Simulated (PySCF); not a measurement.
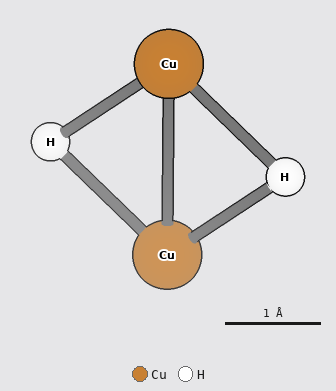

*The structure (ball-and-stick view, seen at a tilt). Sticks mark near contacts.*

## Single-point calculation of Cu$_{2}$H$_{2}$

Cu$_{2}$H$_{2}$ ((CuH)2 ring), computed with M11-L/DZVP, RKS, dispersion D3(0), SMD solvent acetonitrile (PySCF 2.14.0).

The geometry comes from this level: GFN1-xTB.

Input file (job.py):
```python
from pyscf import gto, dft, solvent
from pyscf import df

mol = gto.M(
    atom=[
    ('Cu', (-0.809180, -0.057930, 0.769590)),
    ('H', (0.458000, 1.078540, 0.566770)),
    ('Cu', (0.808310, 0.058660, -0.770690)),
    ('H', (-0.457130, -1.079270, -0.565670)),
],
    spin=0,
    basis='dzvp',
    verbose=3,
    max_memory=1860,
)

mf = dft.RKS(mol, xc='m11-l')
mf = mf.density_fit(auxbasis=df.aug_etb(mol, beta=2.0))
mf = mf.SMD()
mf.with_solvent.solvent = 'acetonitrile'
mf.max_cycle = 100
mf.level_shift = 0.2
mf.disp = 'd3zero'
mf.kernel()

energy = mf.e_tot
print('E(%s) = %.9f' % ('M11-L', energy))
mf.analyze()
```

Command:
```bash
OMP_NUM_THREADS=1 python job.py
```

Log:
```
converged SCF energy = -3281.37531754708
E(M11-L) = -3281.375317547
**** MO energy ****
MO #1   energy= -323.7509385162    occ= 2
MO #2   energy= -323.750916132563  occ= 2
MO #3   energy= -39.5109895235273  occ= 2
MO #4   energy= -39.5109417493004  occ= 2
MO #5   energy= -33.9199406369291  occ= 2
MO #6   energy= -33.9199139899925  occ= 2
MO #7   energy= -33.9173907568021  occ= 2
MO #8   energy= -33.9173672023702  occ= 2
MO #9   energy= -33.9156034332775  occ= 2
MO #10  energy= -33.9155755165707  occ= 2
MO #11  energy= -4.64232900460245  occ= 2
MO #12  energy= -4.64214880285032  occ= 2
MO #13  energy= -2.85530678137419  occ= 2
MO #14  energy= -2.85207046596746  occ= 2
MO #15  energy= -2.84946008447827  occ= 2
MO #16  energy= -2.84909400660571  occ= 2
MO #17  energy= -2.84893300459136  occ= 2
MO #18  energy= -2.84874746879718  occ= 2
MO #19  energy= -0.286489641615232 occ= 2
MO #20  energy= -0.264072974002135 occ= 2
MO #21  energy= -0.195428655460517 occ= 2
MO #22  energy= -0.192253022014543 occ= 2
MO #23  energy= -0.177809751953402 occ= 2
MO #24  energy= -0.169836683705757 occ= 2
MO #25  energy= -0.167840963473658 occ= 2
MO #26  energy= -0.166968156115655 occ= 2
MO #27  energy= -0.164830328424511 occ= 2
MO #28  energy= -0.160093996546193 occ= 2
MO #29  energy= -0.156622024858475 occ= 2
MO #30  energy= -0.119276943364053 occ= 2
MO #31  energy= -0.0597947393743491 occ= 0
MO #32  energy= -0.0103868024830214 occ= 0
MO #33  energy= 0.0544677003273412 occ= 0
MO #34  energy= 0.108534276193178  occ= 0
MO #35  energy= 0.113225161246014  occ= 0
MO #36  energy= 0.114515111916802  occ= 0
MO #37  energy= 0.121475966856943  occ= 0
MO #38  energy= 0.149988340777045  occ= 0
MO #39  energy= 0.166528188226501  occ= 0
MO #40  energy= 0.188571929623029  occ= 0
MO #41  energy= 0.223355439249136  occ= 0
MO #42  energy= 0.244643133132134  occ= 0
MO #43  energy= 0.246337694713705  occ= 0
MO #44  energy= 0.257786527790205  occ= 0
MO #45  energy= 0.267446169671885  occ= 0
MO #46  energy= 0.304192672996588  occ= 0
MO #47  energy= 0.318265825928532  occ= 0
MO #48  energy= 0.333015256235     occ= 0
MO #49  energy= 0.334207697502823  occ= 0
MO #50  energy= 0.522158347888194  occ= 0
MO #51  energy= 0.739968342729782  occ= 0
MO #52  energy= 0.849264400566494  occ= 0
 ** Mulliken atomic charges  **
charge of    0Cu =      0.55620
charge of    1H =     -0.55626
charge of    2Cu =      0.55625
charge of    3H =     -0.55619
Dipole moment(X, Y, Z, Debye): -0.00381,  0.00347, -0.00580
```

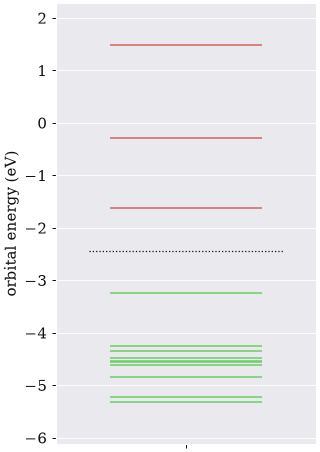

*Orbital energies near the frontier; the dotted line parts filled from empty levels, and levels within 0.02 eV of each other stand side by side.*

Highest filled −3.25 eV, lowest empty −1.63 eV, 1.62 eV apart.

Key numbers:

```csv
quantity,value
outcome,converged
total energy,−3281.375318 hartree
dispersion energy,−0.000290 hartree
solvation energy,−0.071897 hartree
basis functions,52
HOMO,−3.25 eV
LUMO,−1.63 eV
dipole moment,0.01 D
hardware,"1 thread of AMD EPYC (Zen 3), 24 GiB of memory available, shared host"
wall time,21 s
peak memory,0.43 GiB
```

Settings chosen away from the usual ones: tied set to false; fitting set to etb (from def2-universal-jfit); shift set to 0.2.
